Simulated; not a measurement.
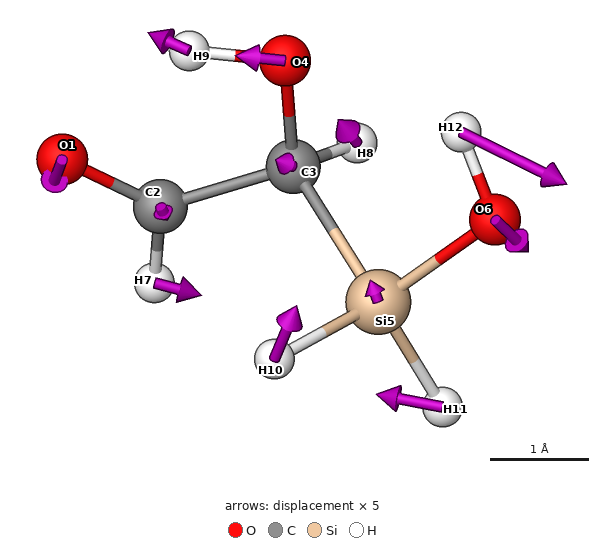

A relaxation of C₂H₆O₃Si. The starting structure is drawn; purple arrows show the displacements, magnified 5 times. The two geometries are superimposed by the best rigid fit.

The picture is a ball-and-stick view, seen at a tilt.

The start comes from PBE-D4/def2-SVP.

These are results of RKS PBE0-D4/def2-TZVP, not measurements. Settings: force threshold 0.005 eV/Å; at most 150 steps.

**Atoms of which element are displaced furthest, and by how much?**

Hydrogen: up to 0.26 Å, against 0.14 Å for oxygen.

**What did the optimiser do to the structure, and how much energy did it gain?**

The atom that moves furthest after the best rigid fit is H12 (0.26 Å). By element the largest moves are H 0.26 Å, O 0.14 Å, C 0.06 Å, Si 0.05 Å. Near-neighbour distances that change, for instance: Si5–O6 1.675 → 1.638 Å, C3–Si5 1.945 → 1.915 Å, O4–H9 0.992 → 0.972 Å, C2–H7 1.127 → 1.107 Å. Bond angles that change, for instance: Si5–O6–H12 108.3° → 114.6°, C3–Si5–O6 103.2° → 106.6°, C3–O4–H9 102.8° → 105.0°. The energy falls by 0.093 eV in 13 accepted moves (15 points after the start). The largest force component goes from 1.3 to 0.0017 eV/Å. The line search rejected the trial steps at points 11, 14 of the run, counted from 0. The run took 24 s on 4 threads of AMD EPYC 9R45 96-Core, with other jobs on the host.
